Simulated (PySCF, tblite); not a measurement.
# C3H11BOS: geometry, infrared bands and NMR shifts

Aim: predict the infrared bands and NMR shifts of C3H11BOS (`CO[BH2-][S+](C)C`).

The runs use tblite 0.8.0 and PySCF 2.14.0, with density-fitted response routines of our own; the level of theory stands in each step. All values are computed, except where a source is named. Atoms count from 0, in the outputs and in this text.

## 1. The starting structure

17 atoms, charge 0, multiplicity 1; geometry from: force field or distance geometry start.

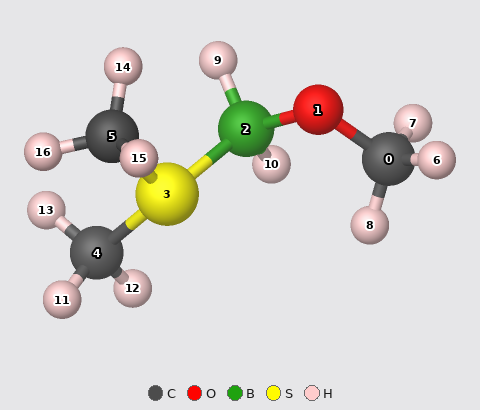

As it starts; carbon dark grey, oxygen red, boron green, sulfur yellow, hydrogen pink, atoms numbered; sticks join atoms by distance.

## 2. Geometry optimisation with GFN2-xTB

What the job is given:

```
{"job": {"kind": "relax", "xc": "GFN2-xTB", "basis": "xTB"}, "charge": 0, "multiplicity": 1}
C      2.747600    -0.392700     0.086500
O      1.816200     0.603000    -0.303700
B      0.639600    -0.115200    -0.807700
S     -0.729000     0.086200     0.405800
C     -1.993600    -1.141000     0.265400
C     -1.383200     1.720500     0.455700
H      3.496400     0.120300     0.732500
H      3.197800    -0.749500    -0.863600
H      2.269300    -1.218500     0.642500
H      0.393100     0.383000    -1.865900
H      0.907700    -1.248100    -0.981600
H     -2.637300    -1.049000     1.172300
H     -1.557600    -2.144100     0.248300
H     -2.654600    -0.936700    -0.606400
H     -1.025800     2.269800    -0.442300
H     -1.011800     2.191300     1.413000
H     -2.481700     1.632600     0.439200
```

On the command line:

```
$ OMP_NUM_THREADS=1 python probes_run.py task.json out
```

This one command runs all jobs of the session in turn.

Output:

```text
step      E/eV     max force
  0    -559.02724    3.303
  1    -559.46376    2.073
  2    -559.73881    1.116
  3    -559.83268    0.823
  4    -559.90606    0.478
  5    -559.94315    0.590
  6    -559.99019    0.675
  7    -560.05209    0.886
  8    -560.12895    0.787
  9    -560.20057    0.634
 10    -560.25600    0.516
 11    -560.29599    0.442
 12    -560.32797    0.468
 13    -560.35390    0.406
 14    -560.37211    0.250
 15    -560.38145    0.193
 16    -560.38680    0.187
 17    -560.39119    0.126
 18    -560.39488    0.128
 19    -560.39755    0.103
 20    -560.39941    0.130
 21    -560.40138    0.121
 22    -560.40418    0.146
 23    -560.40791    0.162
 24    -560.41157    0.157
 25    -560.41547    0.180
 26    -560.41925    0.144
 27    -560.42252    0.109
 28    -560.42482    0.083
 29    -560.42644    0.101
 30    -560.42792    0.085
 31    -560.42923    0.086
 32    -560.43028    0.076
 33    -560.43130    0.115
 34    -560.43273    0.141
 35    -560.43505    0.149
 36    -560.43839    0.192
 37    -560.44226    0.209
 38    -560.44643    0.199
 39    -560.45160    0.250
 40    -560.45611    0.206
 41    -560.45486    0.260
 42    -560.46118    0.087
 43    -560.46225    0.089
 44    -560.46355    0.072
 45    -560.46447    0.075
 46    -560.46605    0.078
 47    -560.46734    0.075
 48    -560.46817    0.059
 49    -560.46862    0.064
 50    -560.46907    0.046
 51    -560.46944    0.028
 52    -560.46963    0.022
 53    -560.46982    0.027
 54    -560.46993    0.027
 55    -560.47002    0.021
 56    -560.47014    0.022
 57    -560.47031    0.029
 58    -560.47049    0.029
 59    -560.47066    0.036
 60    -560.47085    0.043
 61    -560.47110    0.044
 62    -560.47145    0.045
 63    -560.47191    0.051
 64    -560.47240    0.059
 65    -560.47286    0.060
 66    -560.47330    0.052
 67    -560.47373    0.045
 68    -560.47411    0.047
 69    -560.47447    0.053
 70    -560.47486    0.054
 71    -560.47531    0.051
 72    -560.47582    0.046
 73    -560.47641    0.056
 74    -560.47715    0.066
 75    -560.47800    0.068
 76    -560.47880    0.058
 77    -560.47914    0.096
 78    -560.47980    0.098
 79    -560.48032    0.088
 80    -560.48102    0.048
 81    -560.48171    0.058
 82    -560.48254    0.057
 83    -560.48301    0.041
 84    -560.48356    0.039
 85    -560.48391    0.057
 86    -560.48413    0.071
 87    -560.48463    0.050
 88    -560.48520    0.048
 89    -560.48604    0.053
 90    -560.48696    0.095
 91    -560.48796    0.134
 92    -560.49007    0.139
 93    -560.49253    0.151
 94    -560.49506    0.143
 95    -560.49441    0.195
 96    -560.49722    0.302
 97    -560.49930    0.117
 98    -560.50079    0.089
 99    -560.50302    0.176
100    -560.50461    0.098
101    -560.50602    0.075
102    -560.50710    0.082
103    -560.50766    0.060
104    -560.50803    0.033
105    -560.50814    0.044
106    -560.50823    0.021
107    -560.50835    0.026
108    -560.50846    0.020
109    -560.50856    0.022
110    -560.50864    0.024
111    -560.50880    0.027
112    -560.50911    0.039
113    -560.50971    0.055
114    -560.51075    0.078
115    -560.51213    0.090
116    -560.51336    0.100
117    -560.50176    0.513
118    -560.51479    0.092
119    -560.51550    0.082
120    -560.51728    0.184
121    -560.51855    0.110
122    -560.52043    0.080
123    -560.52149    0.072
124    -560.52225    0.062
125    -560.52240    0.191
126    -560.52327    0.101
127    -560.52411    0.051
128    -560.52459    0.042
129    -560.52506    0.044
130    -560.52539    0.042
131    -560.52575    0.041
132    -560.52612    0.048
133    -560.52645    0.051
134    -560.52628    0.123
135    -560.52687    0.043
136    -560.52708    0.035
137    -560.52782    0.068
138    -560.52814    0.038
139    -560.52866    0.049
140    -560.52930    0.140
141    -560.52951    0.074
142    -560.53002    0.030
143    -560.53022    0.057
144    -560.53046    0.034
145    -560.53087    0.032
146    -560.53111    0.036
147    -560.53133    0.117
148    -560.53143    0.048
149    -560.53170    0.049
150    -560.53208    0.073
151    -560.53267    0.088
152    -560.53352    0.090
153    -560.53502    0.100
154    -560.53716    0.126
155    -560.53926    0.137
156    -560.53972    0.140
157    -560.54135    0.056
158    -560.54202    0.053
159    -560.54284    0.078
160    -560.54345    0.062
161    -560.54373    0.033
162    -560.54388    0.026
163    -560.54402    0.044
164    -560.54419    0.031
165    -560.54445    0.032
166    -560.54469    0.038
167    -560.54491    0.037
168    -560.54523    0.031
169    -560.54541    0.026
170    -560.54555    0.029
171    -560.54570    0.024
172    -560.54587    0.027
173    -560.54605    0.029
174    -560.54623    0.031
175    -560.54643    0.037
176    -560.54674    0.055
177    -560.54726    0.072
178    -560.54796    0.069
179    -560.54860    0.047
180    -560.54900    0.075
181    -560.54932    0.043
182    -560.54967    0.045
183    -560.55016    0.039
184    -560.55037    0.026
185    -560.55051    0.023
186    -560.55058    0.027
187    -560.55067    0.026
188    -560.55080    0.029
189    -560.55096    0.030
190    -560.55112    0.029
191    -560.55127    0.024
192    -560.55136    0.018
193    -560.55141    0.013
194    -560.55145    0.011
195    -560.55148    0.012
196    -560.55151    0.011
197    -560.55152    0.007
```

Step by step: (not every step is listed)

```
step  energy from step 0 (eV)  largest force (eV/Å)
   0                   0.0000                3.3034
   1                  -0.4365                2.0734
   2                  -0.7116                1.1165
   3                  -0.8054                0.8233
   4                  -0.8788                0.4784
   5                  -0.9159                0.5902
   6                  -0.9629                0.6746
   7                  -1.0249                0.8859
   8                  -1.1017                0.7872
  26                  -1.3920                0.1444
  44                  -1.4363                0.0717
  62                  -1.4442                0.0449
  80                  -1.4538                0.0481
  98                  -1.4736                0.0890
 116                  -1.4861                0.1001
 134                  -1.4990                0.1233
 152                  -1.5063                0.0901
 170                  -1.5183                0.0293
 188                  -1.5236                0.0286
 192                  -1.5241                0.0178
 193                  -1.5242                0.0127
 194                  -1.5242                0.0112
 195                  -1.5242                0.0122
 196                  -1.5243                0.0108
 197                  -1.5243                0.0073
```

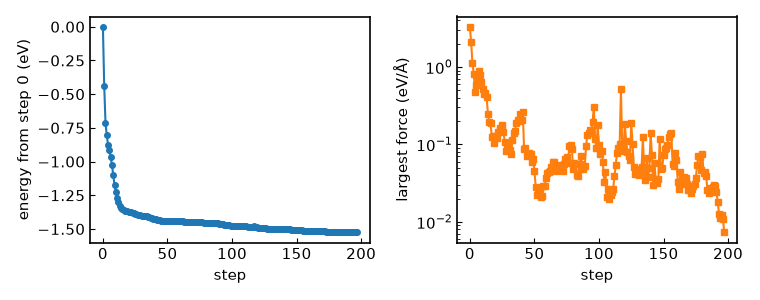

Energy and force, step by step.

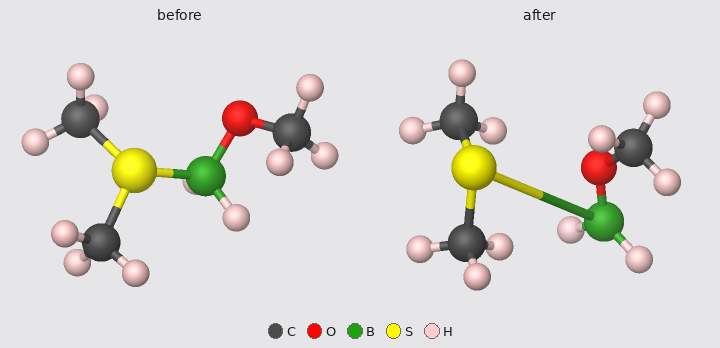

The geometry before (left) and after (right).

Distances of close pairs at the start and the end, largest changes first:

```
  bond  before (Å)  after (Å)  change (Å)
 B2–S3       1.840      4.301      +2.461
 O1–B2       1.468      1.320      -0.148
 S3–C5       1.761      1.815      +0.054
 S3–C4       1.768      1.813      +0.046
C5–H15       1.130      1.085      -0.045
C4–H11       1.116      1.087      -0.029
C4–H13       1.113      1.087      -0.026
C5–H14       1.112      1.086      -0.025
```

The next job starts from the end point, and lists it.

## 3. Harmonic vibrations with GFN2-xTB

What the job is given:

```
{"job": {"kind": "ir", "xc": "GFN2-xTB", "basis": "xTB"}, "charge": 0, "multiplicity": 1}
C      2.213486    -0.206045     0.128406
O      1.340276     0.189044    -0.902643
B      0.975772    -0.570048    -1.918978
S     -1.129433     0.036967     1.782508
C     -1.918998    -0.928577     0.466056
C     -1.059675     1.641620     0.937292
H      1.668327    -0.177490     1.074968
H      3.041206     0.505253     0.172064
H      2.603487    -1.213493    -0.037756
H      0.226420    -0.073759    -2.674034
H      1.364530    -1.676991    -2.060703
H     -2.914548    -0.535066     0.277196
H     -1.986210    -1.952631     0.817926
H     -1.307187    -0.878640    -0.431305
H     -0.468797     1.540400     0.031208
H     -0.586288     2.339642     1.619873
H     -2.069367     1.971845     0.708012
```

Output:

```text
mode    cm-1     km/mol
  1      22.2      2.36
  2      31.0      2.10
  3      62.8      3.51
  4      68.1      0.64
  5      84.1      7.26
  6      92.4      9.08
  7     148.1      2.80
  8     164.3      1.03
  9     187.3      0.85
 10     264.6      0.56
 11     388.6      4.02
 12     486.5      1.05
 13     719.4      0.94
 14     745.2     14.94
 15     892.0    144.24
 16     898.0      4.81
 17     916.0      3.00
 18     937.3      0.21
 19     974.7      4.37
 20     991.5     70.94
 21    1012.7     27.43
 22    1137.2      0.61
 23    1146.1     13.01
 24    1188.2     18.19
 25    1318.2      2.53
 26    1325.7      5.50
 27    1351.5    157.11
 28    1418.5     37.58
 29    1447.1      8.28
 30    1448.7      0.38
 31    1456.1      1.84
 32    1456.4      8.41
 33    1467.0      2.12
 34    1469.1     11.22
 35    2528.9    169.38
 36    2613.1    160.91
 37    2958.4     32.99
 38    2969.4     11.61
 39    2977.8     24.54
 40    3016.1      5.17
 41    3019.0     20.08
 42    3020.3      3.12
 43    3032.3      0.72
 44    3061.3      5.23
 45    3064.1      6.59
```

The strongest bands and the atoms that carry them (share of the mass-weighted mode):

```
cm⁻¹  km/mol                                atoms
 892   144.2           H10 36 %, H9 35 %, B2 26 %
 992    70.9  H10 29 %, O1 22 %, B2 16 %, C0 16 %
1013    27.4                   H15 22 %, H12 21 %
1352   157.1                     B2 37 %, O1 28 %
1418    37.6   H6 25 %, H7 23 %, H8 23 %, O1 13 %
2529   169.4                             H10 92 %
2613   160.9                              H9 91 %
2958    33.0                              H8 92 %
```

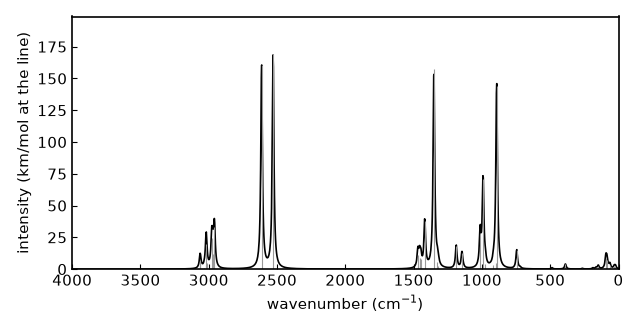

The infrared spectrum from these modes, unscaled. Lines are broadened to a width of 14 cm⁻¹ (Lorentzian).

The optimised geometry no longer has the bonds of the starting formula, so what follows describes that rearranged structure.

## 4. Chemical shifts: PBE0/pcSseg-1

Settings changed since step 3:

```diff
@@ -1,2 +1,2 @@
-{"job": {"kind": "ir", "xc": "GFN2-xTB", "basis": "xTB"}, "charge": 0, "multiplicity": 1}
+{"job": {"kind": "nmr", "xc": "PBE0", "basis": "pcSseg-1"}, "charge": 0, "multiplicity": 1}
 C      2.213486    -0.206045     0.128406
```

Method: GIAO PBE0/pcSseg-1 NMR shielding, non-relativistic, gas phase.

Output:

```text
coarse grid: 13880 points
cycle   1  E = -618.6514248208  dE =  2.476e-01  |g| = 5.466e-01  |ddm| = 3.341e+00
cycle   2  E = -618.5767948956  dE =  7.463e-02  |g| = 8.495e-01  |ddm| = 1.049e+00
cycle   3  E = -618.7097850843  dE = -1.330e-01  |g| = 9.618e-02  |ddm| = 6.769e-01
cycle   4  E = -618.7116287638  dE = -1.844e-03  |g| = 2.569e-02  |ddm| = 8.864e-02
cycle   5  E = -618.7117732983  dE = -1.445e-04  |g| = 7.842e-03  |ddm| = 2.429e-02
cycle   6  E = -618.7117885009  dE = -1.520e-05  |g| = 2.116e-03  |ddm| = 8.862e-03
cycle   7  E = -618.7117894865  dE = -9.856e-07  |g| = 3.443e-04  |ddm| = 2.472e-03
final grid: 126880 points
cycle   8  E = -618.7600577267  dE = -3.404e-05  |g| = 1.161e-02  |ddm| = 2.534e-02
cycle   9  E = -618.7600337447  dE =  2.398e-05  |g| = 1.626e-02  |ddm| = 1.615e-02
cycle  10  E = -618.7600854552  dE = -5.171e-05  |g| = 1.727e-03  |ddm| = 1.015e-02
cycle  11  E = -618.7600860603  dE = -6.052e-07  |g| = 2.660e-04  |ddm| = 1.428e-03
cycle  12  E = -618.7600860769  dE = -1.660e-08  |g| = 6.593e-05  |ddm| = 3.001e-04
cycle  13  E = -618.7600860780  dE = -1.059e-09  |g| = 2.161e-05  |ddm| = 7.761e-05
cycle  14  E = -618.7600860781  dE = -9.527e-11  |g| = 5.237e-06  |ddm| = 1.646e-05
converged SCF energy = -618.7600860781

GIAO shielding tensors (ppm)
atom      isotropic    diamagn.    paramagn.     s11        s22        s33       span
  0 C      120.996     243.985    -122.989     86.375     95.925    180.689     94.314
  1 O      121.085     397.228    -276.143   -120.733    111.021    372.967    493.699
  2 B       54.793     196.596    -141.804     24.762     39.958     99.658     74.895
  3 S      586.762    1057.542    -470.781    468.728    520.441    771.117    302.389
  4 C      162.896     252.378     -89.481    147.727    156.637    184.324     36.597
  5 C      164.871     252.346     -87.475    148.782    159.974    185.856     37.073
  6 H       26.295      30.061      -3.765     21.116     28.268     29.502      8.386
  7 H       27.396      27.703      -0.307     24.390     25.238     32.560      8.170
  8 H       27.685      28.975      -1.291     25.373     26.050     31.631      6.258
  9 H       26.652      31.540      -4.888     25.391     26.059     28.504      3.113
 10 H       26.443      30.992      -4.549     24.665     26.466     28.199      3.534
 11 H       29.598      30.437      -0.839     24.347     27.390     37.057     12.711
 12 H       29.801      30.614      -0.813     25.517     26.376     37.511     11.994
 13 H       29.846      33.970      -4.123     23.288     29.582     36.670     13.382
 14 H       28.733      32.829      -4.096     22.580     28.155     35.465     12.886
 15 H       29.820      30.445      -0.625     25.566     26.383     37.509     11.942
 16 H       29.698      30.475      -0.777     24.542     27.418     37.132     12.590
```

Run time: 22 s. Hardware: 1 thread of Arm Neoverse V2, shared host; peak memory 0.75 GiB.

Shifts follow as δ = σ(reference) − σ, with reference shieldings (ppm) from runs at the same level and on the same kind of geometry: 1H TMS 31.72, 13C TMS 186.9, 17O H2O 336.1, 11B BF3·OEt2 100.1, 33S CS2 504. The references are single molecules in the gas phase, so shifts against H2O, NH3 or PH3 are not on the usual liquid scales. Each atom is listed at this fixed geometry, with no averaging over motion; a spectrum would average atoms that exchange fast.

```csv
atoms,σ (ppm),δ (ppm)
C0,121.0,65.9
C4,162.9,24.0
C5,164.9,22.1
H6,26.30,5.42
H10,26.44,5.27
H9,26.65,5.07
H7,27.40,4.32
H8,27.68,4.03
H14,28.73,2.98
H11,29.60,2.12
H16,29.70,2.02
H12,29.80,1.92
H15,29.82,1.90
H13,29.85,1.87
O1,121.1,215.0
B2,54.8,45.3
S3,587,-83
```

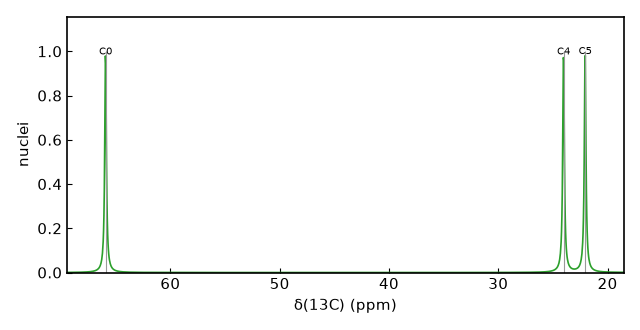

13C lines at the computed shifts, without couplings. Lines are broadened to a width of 0.18 ppm (Lorentzian).

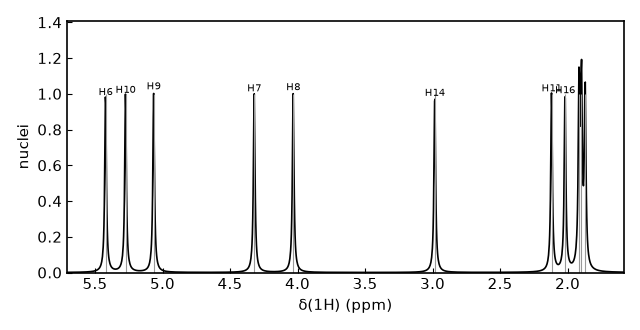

1H lines at the computed shifts, without couplings. Lines are broadened to a width of 0.01 ppm (Lorentzian).

Charges from the same density, by scheme (e):

| atoms | Mulliken | IAO | Hirshfeld | ESP fit |
| --- | --- | --- | --- | --- |
| C0 | -0.03 | -0.20 | -0.03 | 0.01 |
| O1 | -0.48 | -0.34 | -0.13 | -0.27 |
| B2 | 0.23 | 0.12 | 0.15 | 0.34 |
| S3 | -0.12 | 0.07 | 0.00 | -0.17 |
| C4 | -0.39 | -0.50 | -0.12 | -0.41 |
| C5 | -0.40 | -0.51 | -0.12 | -0.39 |

IAO charges:

C0 -0.20; O1 -0.34; B2 0.12; S3 0.07; C4 -0.50; C5 -0.51; H6 0.16; H7 0.15; H8 0.13; H9 -0.01; H10 -0.03; H11 0.15; H12 0.17; H13 0.15; H14 0.16; H15 0.16; H16 0.15

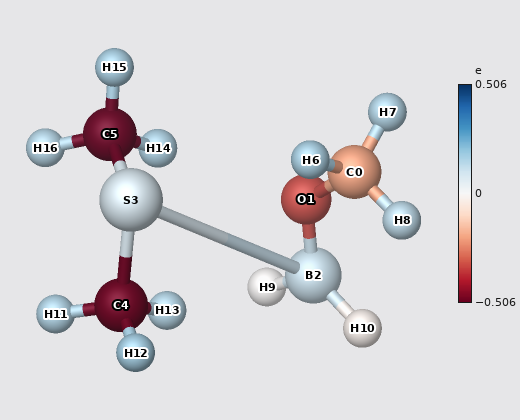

IAO charges, as colours on the atoms.

Mayer bond orders: C0–O1 0.87, O1–B2 1.28, B2–S3 0.00, S3–C4 1.00, S3–C5 1.00.

Orbitals, density, ELF and potential are computed afterwards from the orbital file.

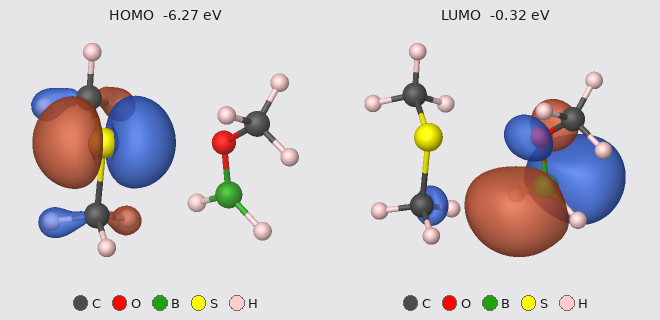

PBE0/pcSseg-1 orbitals near the gap, drawn at the value that encloses 70 % of each; the two colours are the two signs.

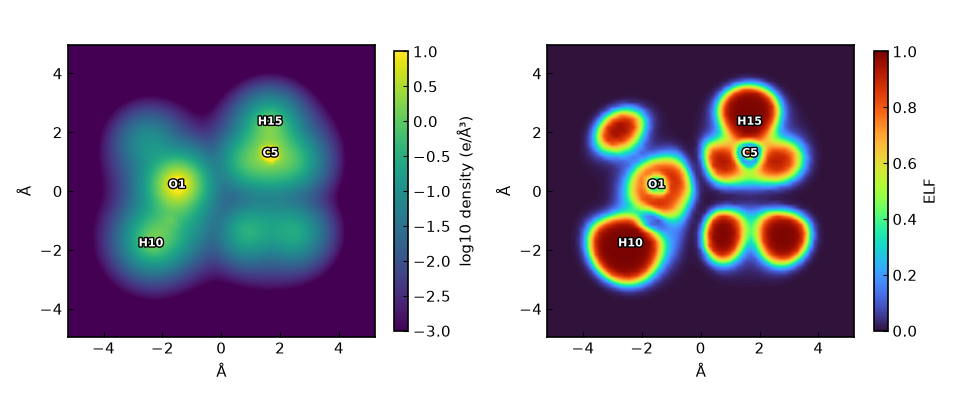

Density (left) and ELF (right) in a plane through or near 4 of the atoms.

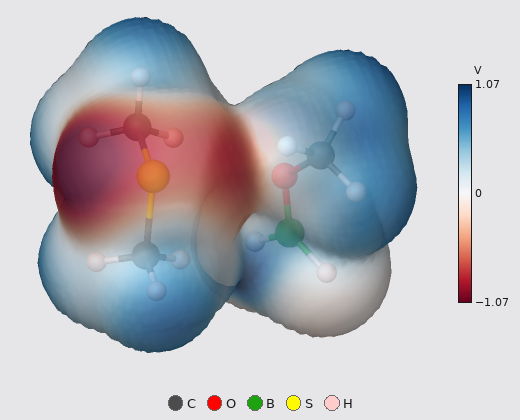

Electrostatic potential on the surface of density 0.002 e/bohr³; red is low, blue high. It runs from -1.07 V near S3 to 0.87 V near H13.

## 5. What came out

| quantity | value |
| --- | --- |
| strongest single infrared mode (GFN2-xTB) | 2529 cm⁻¹, 169 km/mol |
| zero-point energy (GFN2-xTB) | 85.7 kcal/mol |
| 13C shifts against TMS (PBE0/pcSseg-1) | 65.9, 24.0, 22.1 ppm |
| 1H shifts against TMS (PBE0/pcSseg-1) | 5.42, 5.27, 5.07, 4.32, 4.03, 2.98, 2.12, 2.02, 1.92, 1.90, 1.87 ppm |
| 17O shifts against H2O (PBE0/pcSseg-1) | 215.0 ppm |
| 11B shifts against BF3·OEt2 (PBE0/pcSseg-1) | 45.3 ppm |
| 33S shifts against CS2 (PBE0/pcSseg-1) | -83 ppm |
| surface potential, least and greatest | -1.07 V and 0.87 V |

The optimisation took 197 steps and gained 1.524 eV; among the bonded pairs, B2–S3 changed most, from 1.840 to 4.301 Å. No mode is imaginary among the 45: a minimum at this level. The strongest single mode, at 2529 cm⁻¹, moves mainly H10. GFN2-xTB is a fitted tight-binding method: band positions and strengths are rough. Its intensities can rank the bands wrongly. The structure rearranged or came apart on optimisation; the results belong to the end geometry, not to the formula as drawn. Shifts at one fixed geometry are not the observed spectrum, which averages over the motion. At PBE0/pcSseg-1: The widest tensor belongs to O1: span 494 ppm, with a paramagnetic part of -276 ppm. At PBE0/pcSseg-1, counted by nearest atom on the grid, the HOMO lies on S3 76 %, the LUMO on B2 39 %; H9, H10 about 15 % each.
